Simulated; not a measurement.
# LaP (model cell, started as wurtzite): the cell at rest, part 2 of 2

Aim: bring LaP (model cell, started as wurtzite) to small forces and stress, as phonons need.

DFT PBE, scalar-relativistic, plane waves, PAW.

So far. Step 2 (A coarse first look): The coarse mesh shows a gap of 1.44 eV and a pressure of 3.5 GPa.

The structure was built from a prototype and need not be the compound's stable phase.

## Step 4: Relaxation, k-mesh 9×9×6, smearing width 0.01 eV (continued)

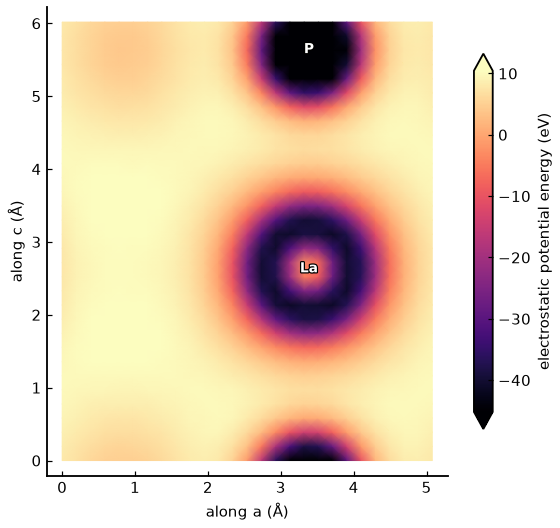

Electrostatic potential energy in the ac plane at fractional y = 0.333, with atoms of La and P within 0.2 Å of it. With pseudopotentials it is smooth inside the atoms' cores, unlike the true potential.

In this step the volume went from 33.60 to 33.60 Å³/atom.

## Step 5: Tight relaxation

Phonons need a cell at rest on their own settings, so the relaxation is repeated with tight tolerances on forces and stress, using the mesh and the filling of the phonon run that follows.

input.yaml

```yaml
crystal:
  lattice:
    - [5.079002459, 0.0, 0.0]
    - [-2.5395012295, 4.3985451553, 0.0]
    - [0.0, 0.0, 6.016653131]
  atoms:
    - { symbol: La, position: [0.3333333333, 0.6666666667, -0.062489312] }
    - { symbol: La, position: [0.6666666667, 0.3333333333, 0.437510688] }
    - { symbol: P, position: [0.3333333333, 0.6666666667, 0.437489312] }
    - { symbol: P, position: [0.6666666667, 0.3333333333, 0.937489312] }
kpoints:
  mp_grid: { grid: [9, 9, 6] }
hamiltonian:
  xc: pbe
scf:
  occupations: { method: gaussian, width: 0.01 }
output:
  forces: true
  stress: true
  eigenvalues: true
  write_density: true
  write_potential: true
  elf: true
  volumetric_format: npy
relax:
  adjacent_minimum: "off"
  f_tol: 0.001
  max_steps: 60
  cell: { stress_tol: 0.01 }
```

Command:

```console
> dft run input.yaml --threads 4 --pin off --max-ram 7168MiB --backend cpu --events-out ev --progress --plain --runs-dir out
```

Numbers of over 12 decimals in the logs are rounded to 6 here.

Output:

```text
[...]
Crystal: 4 atoms, lattice volume = 134.413 Å³
Basis set: ecut = 420 eV, 2631 PW (Γ), exchange–correlation on 72×72×90 points (8 copies of the dense FFT grid, shifted against one another)
Bands: 20, of which v1, the nominal top of the filled ones, is band 16 counted from 1 (15 counted from 0)
Symmetry: 12 space group operations
[...]
k-points: 48 of 486 (time reversal used)
[...]
--- Relaxed structure (3 steps of the walk, 2 accepted, 1 SCFs on fresh bases) ---
[...]
cell:  # Å, volume = 134.3943 Å³
    - [5.078840, 0, 0]
    - [-2.539420, 4.398405, 0]
    - [0, 0, 6.016184]
  atoms:
    - { symbol: La, position: [0.333333, 0.666667, -0.062494] }
    - { symbol: La, position: [0.666667, 0.333333, 0.437506] }
    - { symbol: P, position: [0.333333, 0.666667, 0.437494] }
    - { symbol: P, position: [0.666667, 0.333333, 0.937494] }
[key lines of the parts left out:]
SCF converged after 5 iterations
Free energy (F): -14017.047731 eV
Fermi energy:    6.925945 eV
P = ⅓ Tr σ = -0.0001 GPa (-0.001 kbar)
```

Run time: 20 s. Hardware: 4 threads of Arm Neoverse V1, shared host; peak memory 0.48 GiB.

Little changed from the start: no atom moved by 0.005 Å and no cell edge by 0.1 %.

This step gave:

| Property | Result |
| --- | --- |
| pressure | -9.63e-5 GPa |
| gap on the k-mesh | 0.2415 eV |
| direct gap on mesh | 0.4075 eV |

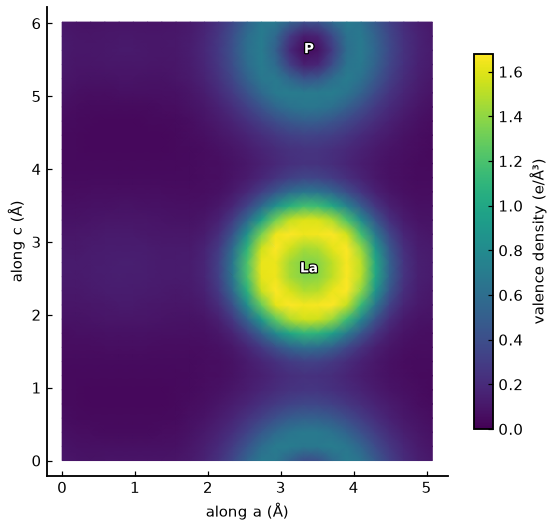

Valence density in the ac plane at fractional y = 0.333, with atoms of La and P within 0.2 Å of it. It is the smooth field of the valence electrons, not physical close to the nuclei.

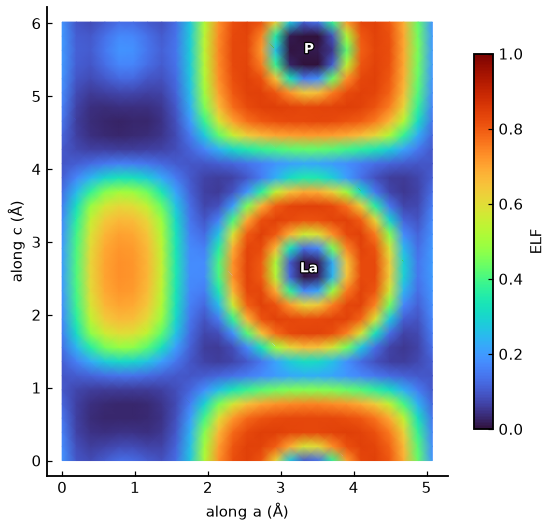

ELF in the ac plane at fractional y = 0.333, with atoms of La and P within 0.2 Å of it. It is the smooth field of the valence electrons, not physical close to the nuclei.

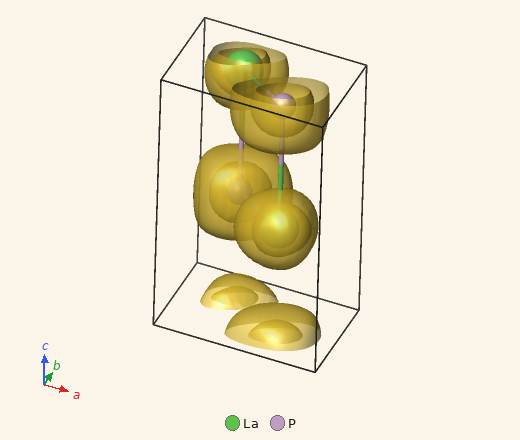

Surface of ELF = 0.8.

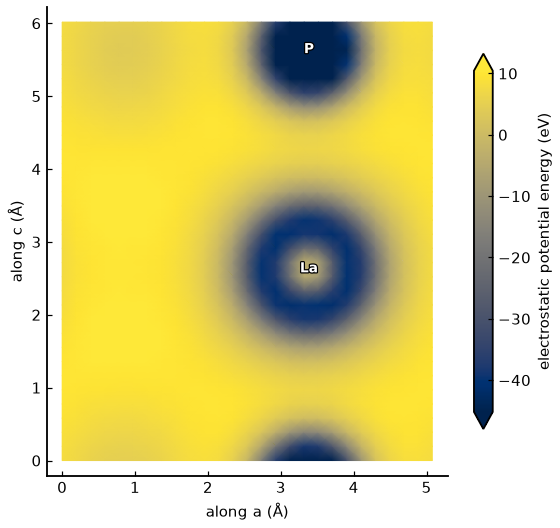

Electrostatic potential energy in the ac plane at fractional y = 0.333, with atoms of La and P within 0.2 Å of it. With pseudopotentials it is smooth inside the atoms' cores, unlike the true potential.

The largest force component left is 0.13 meV/Å and the pressure is 0.000 GPa, within the tolerances set. The cell now holds 33.60 Å³/atom. Within 0.01 Å the structure now has space group P6_3/mmc, not the P6_3mc of the start.

## Step 6: Results

```yaml
space_group_after_relaxation_within_0p01_a: P6_3/mmc
lattice_constant_a: 5.079 Å
lattice_constant_b: 5.079 Å
lattice_constant_c: 6.016 Å
volume_per_atom: 33.6 Å³
gap_on_the_k_mesh: 0.241 eV
```

**Reading.** The largest force component left is 0.13 meV/Å and the pressure is 0.000 GPa, within the tolerances set. The cell now holds 33.60 Å³/atom. Within 0.01 Å the structure now has space group P6_3/mmc, not the P6_3mc of the start. The relaxation keeps the symmetry of its start, so it says nothing on stability against lower symmetry. The relaxed cell left the space group of the starting entry, even within 0.1 Å, so it may not be the phase that the entry, or a measurement on it, describes. Spin-orbit coupling is left out, which can matter for the heavy elements here. The starting cell was built on a prototype and not taken from a measurement, so the phase need not exist.

[Logs are printed without paths, hosts, clocks, repeated set-up lines and the standing remarks that a program may print on its own settings, such as how far it seeks lower states.]

[Hosts, paths, dates, database ids (printed as entryN), source tags and the programs' standing remarks are cut or masked in the printed files.]
